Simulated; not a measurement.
# CaTlSe$_{2}$Br: what the fields show

Input

```
crystal:
  lattice:
    - [5.5609087756, 0.0, 0.0]
    - [0.0, 5.5609087756, 0.0]
    - [0.0, 0.0, 5.7413625003]
  atoms:
    - { symbol: Ca, position: [0.0, 0.0, 0.0] }
    - { symbol: Tl, position: [0.5, 0.5, 0.5] }
    - { symbol: Se, position: [0.5, 0.0, 0.0] }
    - { symbol: Se, position: [0.0, 0.5, 0.0] }
    - { symbol: Br, position: [0.0, 0.0, 0.5] }
basis:
  ecutwfc: 420
kpoints:
  mp_grid: { grid: [8, 8, 8] }
hamiltonian:
  xc: pbe
scf:
  occupations: { method: gaussian, width: 0.1 }
output:
  forces: true
  stress: true
  eigenvalues: true
  write_density: true
  write_potential: true
  elf: true
  volumetric_format: npy
relax:
  adjacent_minimum: "off"
  f_tol: 0.01
  max_steps: 80
  cell: { stress_tol: 0.05 }
```

Launched as:

```sh
dft run input.yaml --threads 1 --pin off --max-ram 2560MiB --backend cpu --events-out ev --progress --plain --runs-dir out
```

Below, planes, directions and counts refer to the conventional cell (a = 5.56 Å, b = 5.56 Å, c = 5.74 Å, α = 90.00°, β = 90.00°, γ = 90.00°).

Space group P4/mmm; a structure generated by program, which may or may not match a known phase.

The calculation used DFT PBE, scalar-relativistic, plane waves, PAW.

In a PAW calculation such maps are meaningful between the atoms, not at the nuclei.

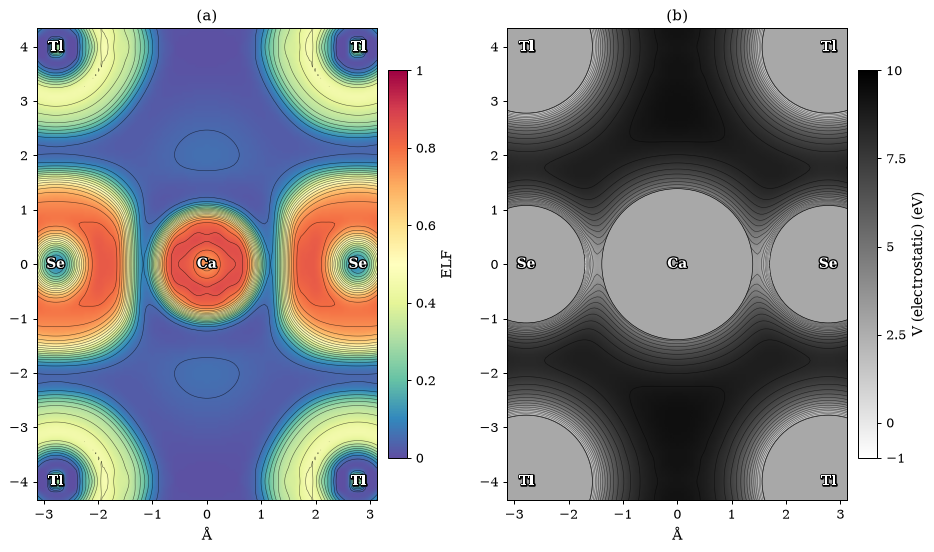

Figure 1. (a) electron localisation function; (b) electrostatic potential energy of an electron on the (011) plane of the conventional cell. Grey discs cover the atomic cores in the potential map.

### Describe what can be read from this map.

Atoms in the plane: Ca, Tl and Se. Ca–Se (2.78 Å): the ELF is about 0.35 at the midpoint. Tl–Se (4.00 Å): the ELF is about 0.05 at the midpoint (no localised pair shows between them). The features right at Ca lie inside the PAW spheres, where the map follows smoothed inner orbitals and isn't to be read closely. Outside the cores the potential energy rises away from the atoms and is highest about 2.2 Å from the nearest atoms; its zero is arbitrary.

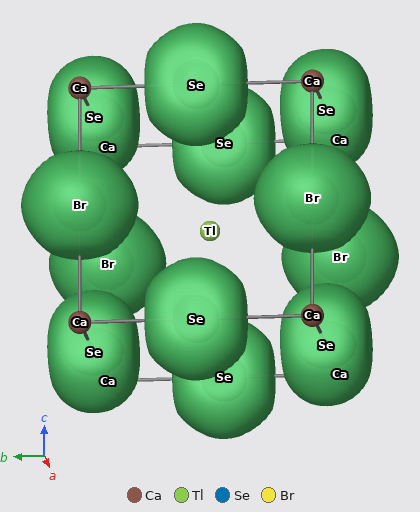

Figure 2. Isosurface of the electron localisation function at 0.7 (green), seen at an oblique angle. Core shells and regions of very low density are left out. Sticks mark near contacts.

### What do the ELF domains correspond to?

The ELF exceeds this value in one region wrapped around Br (its valence shell) and two regions wrapped around Se (the valence shell of each), counted in one cell of 5 atoms. Any copies at cell faces, edges or corners count once.


 Ca–Br (2.87 Å): the ELF is about 0.30 at the midpoint.

### Does the calculation make it a metal, or give it a gap?

It is metallic or semimetallic at this level of theory: no gap opens.

Time and hardware: the PBE cell relaxation behind this (5 atoms in its input) took 2.9 min on one thread of AMD EPYC (Zen 3), with a peak memory of 0.71 GiB. The host was shared, so the time is rough. The program was a development build.
